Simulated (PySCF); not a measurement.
C$_{5}$H$_{5}$Pb (charge +1)

Input

```
mol = gto.M(atom='''
Pb    -0.00000    -0.00000    -0.55596
C      1.21356    -0.00000     1.70900
C      0.37502     1.15417     1.70900
C     -0.98179     0.71332     1.70900
C     -0.98180    -0.71331     1.70900
C      0.37501    -1.15417     1.70900
H      2.30330    -0.00001     1.76298
H      0.71177     2.19057     1.76298
H     -1.86341     1.35385     1.76298
H     -1.86342    -1.35384     1.76298
H      0.71175    -2.19058     1.76298''',
    basis={'Pb': 'def2-SVP', 'C': 'def2-SVP', 'H': 'def2-SVP'},
    ecp={'Pb': 'def2-SVP'},
    charge=1, spin=0)
mf = dft.RKS(mol, xc='PBE0')
mf.grids.atom_grid = (75, 302)  # f atoms: at least (60, 302), unpruned
mf = mf.density_fit()  # Pb def2-universal-JKFIT, C def2-universal-JKFIT, H def2-universal-JKFIT
mf.conv_tol = 1e-09; mf.max_cycle = 55
mf.kernel(dm0)
```

Run with:

```sh
OMP_NUM_THREADS=2 python run.py
```

Core potentials replace the inner electrons of Pb.

Method: RKS PBE0, Pb def2-SVP with ECP60, C def2-SVP, H def2-SVP; non-relativistic Hamiltonian with scalar-relativistic core potentials where named; density fitting (PySCF 2.14.0).

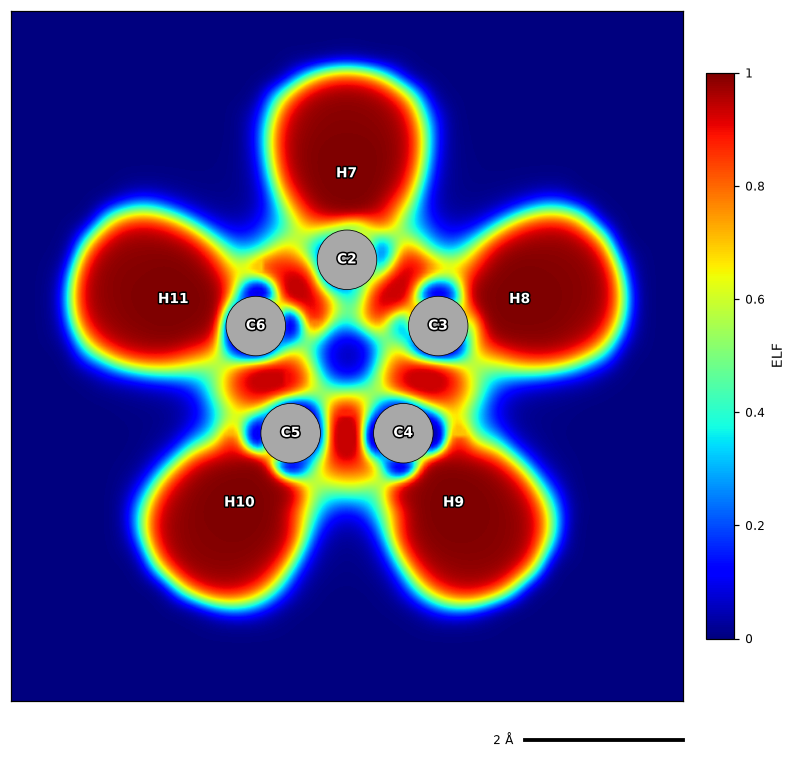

Figure 1. Electron localisation function on the plane of atoms C4, C5 and C6. Grey discs cover the atomic cores.

Q: Describe what can be read from this map.

A: The section cuts through C and H sites. C–C (1.43 Å): the ELF peaks at about 0.95 between the atoms: localised, covalent bonding. C–H (1.09 Å): the ELF climbs to about 1 towards the hydrogen, as it does in any bond to H: an ordinary covalent bond to hydrogen.

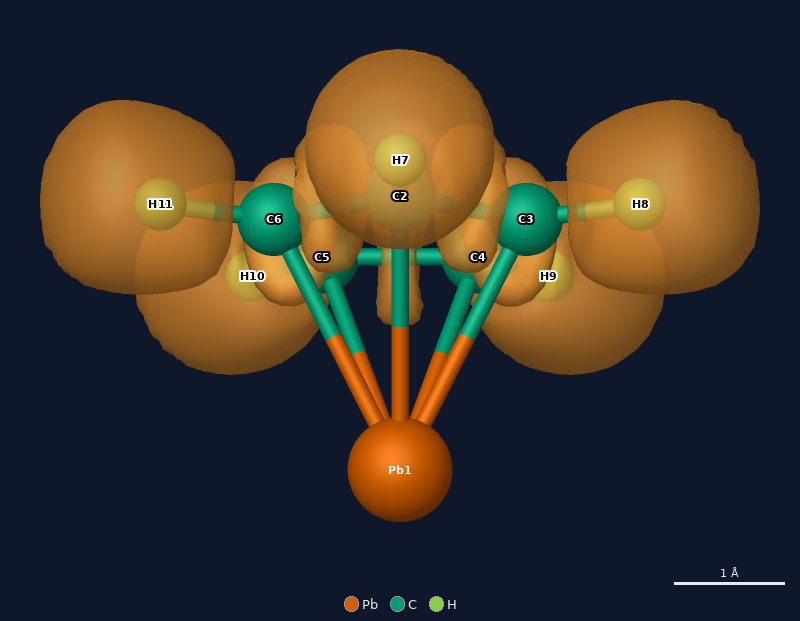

Figure 2. Isosurface of the ELF at 0.8 (orange), seen from one side. Only the valence region is drawn (cores and ρ < 0.01 e/Å³ removed).

Q: What do the ELF domains correspond to?

A: The ELF exceeds this value in five regions between bonded C–C atoms (shared pairs) and five regions around hydrogen nuclei.


 C–Pb (2.57 Å): the ELF peaks at about 0.65 in the valence shell of C, 0.7 Å from its nucleus, and drops to about 0.15 between the two atoms.

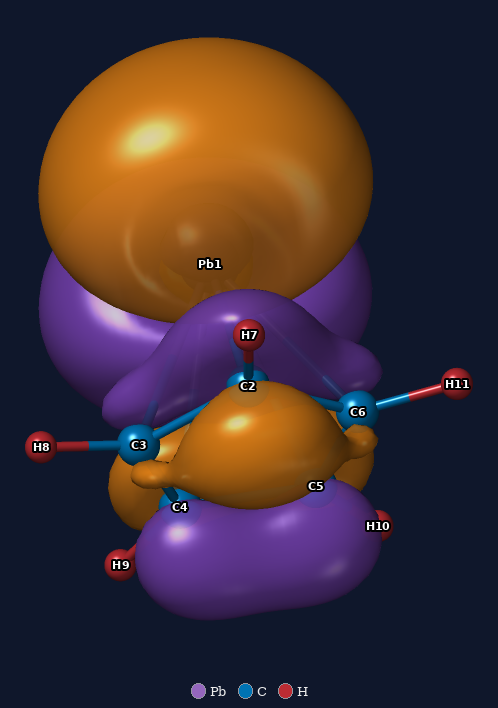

Figure 3. The LUMO at ±0.08 Å⁻³ᐟ² (orange and purple are the two phases), seen at an oblique angle.

Q: Where does this orbital lie, and at what energy?

A: By Hirshfeld shares it lies mainly on Pb1 (about 75 %). It is one of a degenerate set, so its orientation is arbitrary. Its energy is −6.35 eV.

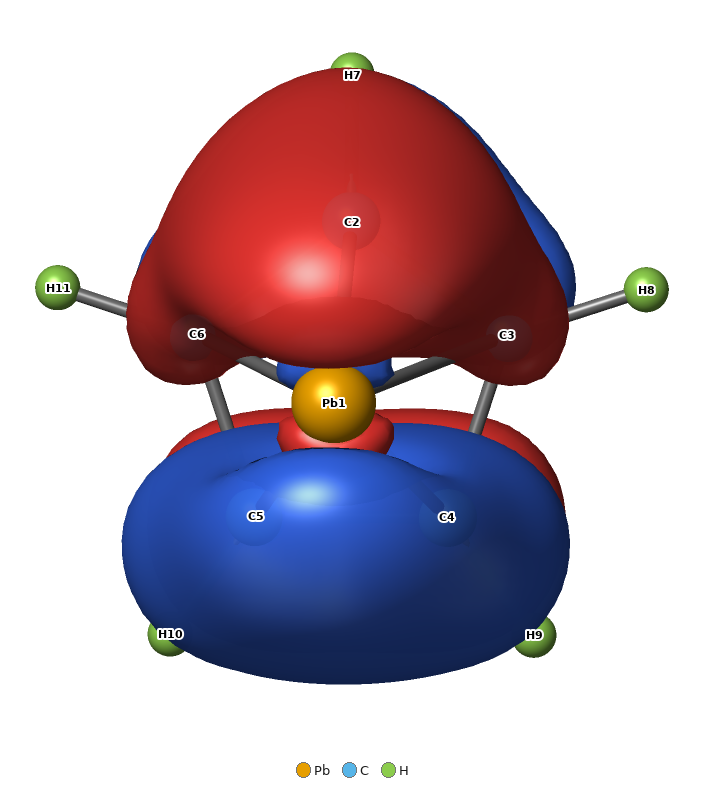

Figure 4. The HOMO at ±0.08 Å⁻³ᐟ² (blue and red are the two phases), seen across its widest extent.

Q: Describe this orbital and give its energy.

A: By Hirshfeld shares it lies mainly on Pb1 (about 20 %), C2 (about 20 %), C4 (about 20 %), C5 (about 20 %), C3 (about 5 %) and C6 (about 5 %). It is one of a degenerate set, so its orientation is arbitrary. Its energy is −12.33 eV.

The PySCF run behind this (11 atoms in its input) took 25 s of wall time on 2 threads of Arm Neoverse V2. The host was shared, so the time is rough.
